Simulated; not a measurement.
The system is Ge(111)-(1x1)-Tl, top site, H below.

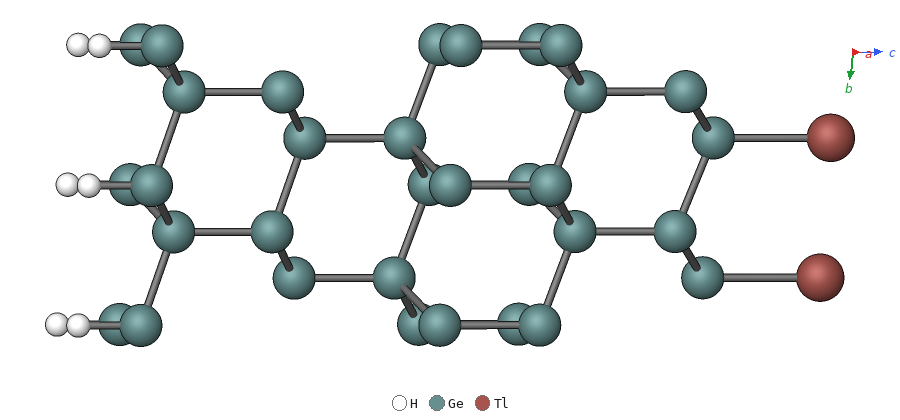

The structure (hydrogen white, germanium teal, thallium brown). 1×2×1 cells are drawn. Some periodic images of atoms are drawn too.

The cell holds 12 atoms: 1 H, 10 Ge and 1 Tl. Its edges and angles: a = 4.002 Å, b = 4.002 Å, c = 36.038 Å, α = 90.0°, β = 90.0°, γ = 120.0°. Vacuum lies along c.

```xyz
12
Lattice="4.0022 0.0000 0.0000 -2.0011 3.4660 0.0000 0.0000 0.0000 36.0382" Properties=species:S:1:pos:R:3
H     0.0000    0.0000    8.9425
Ge    0.0000    0.0000   10.5000
Ge    2.0011    1.1553   11.3170
Ge    2.0011    1.1553   13.7678
Ge    0.0000    2.3107   14.5848
Ge    0.0000    2.3107   17.0746
Ge    0.0000    0.0000   17.9485
Ge    0.0000    0.0000   20.4378
Ge    2.0011    1.1553   21.3195
Ge    2.0011    1.1553   23.8084
Ge    0.0000    2.3107   24.7634
Tl    0.0000    2.3107   27.6906
```

Computed with an electronic-structure code: plane-wave DFT, PBE, built-in PAW. Settings: cutoff 420 eV, 12×12×1 k-mesh, smearing width 0.05 eV, surface Ge(111)-(1x1)-Tl, top site, H below, PAW set soft 2. The in-plane lattice is held at a typed value, so part of the relaxation answers the strain against the functional's own lattice constant. Image-potential states are missing at this level, since the potential falls off too fast in the vacuum.

Shares of the projected weight; 12 atomic layers.

Q: What does the calculation give for the electronic bands?

An even count of 154 valence electrons could fill 77 bands, but bands overlap in energy here, so the system is a metal. Of the bands kept, 5 cross the Fermi level on this path.

Electronic bands along the path, in eV, zero at the Fermi level:

```
point  band 74  band 75  band 76  band 77  band 78  band 79  band 80  band 81
    Γ     0.12     0.12     0.59     0.59     0.62     0.82     1.01     1.27
    M    -1.73    -1.35    -0.90    -0.54    -0.41     1.07     1.24     1.49
    K    -2.24    -2.10    -2.01    -0.22     0.62     0.63     2.15     2.16
    Γ     0.12     0.12     0.59     0.59     0.62     0.82     1.01     1.27
```

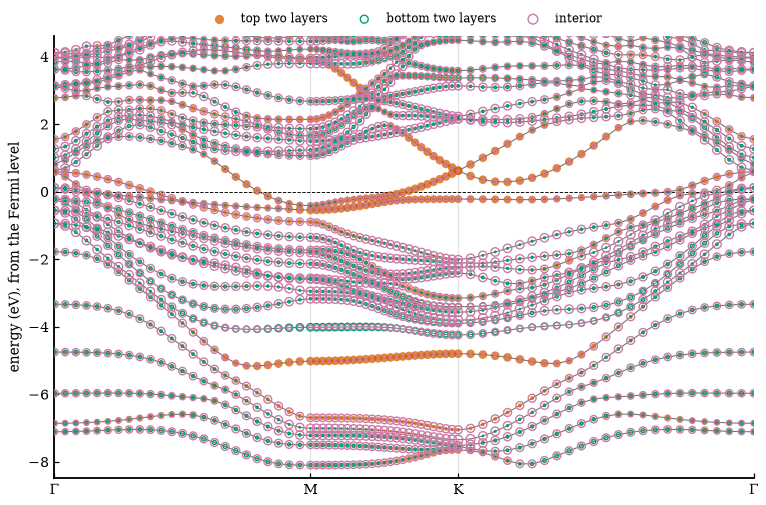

Electronic bands along the path; dots are coloured as in the legend, and their area grows with the weight.

Wall times in the study that this comes from, which may hold more runs than are used here (TlGe10H, 12 atoms, k-mesh 12×12×1), all on 4 threads of Arm Neoverse V1, shared host:

| run | level | cutoff | runs | wall time |
| --- | --- | --- | --- | --- |
| relaxation of atoms | PBE | 420 eV | 1 | 2.5 min |
| SCF, bands and DOS | PBE | 420 eV | 1 | 2.8 min |
| SCF and bands | PBE, spin-orbit | 420 eV | 2 | 15 to 18 min each |
| SCF, bands and DOS (altered settings) | PBE | 349.7 eV | 1 | 2.1 min |

[Logs are printed without paths, hosts, clocks, repeated set-up lines and the standing remarks that a program may print on its own settings, such as how far it seeks lower states.]

[Hosts, paths, dates, database ids (printed as entryN), source tags and the programs' standing remarks are cut or masked in the printed files.]

[Maps of the electrostatic potential energy from the program leave out the sawtooth potential of an applied field or a dipole correction, so their vacuum need not be flat; planar profiles and work functions include it.]
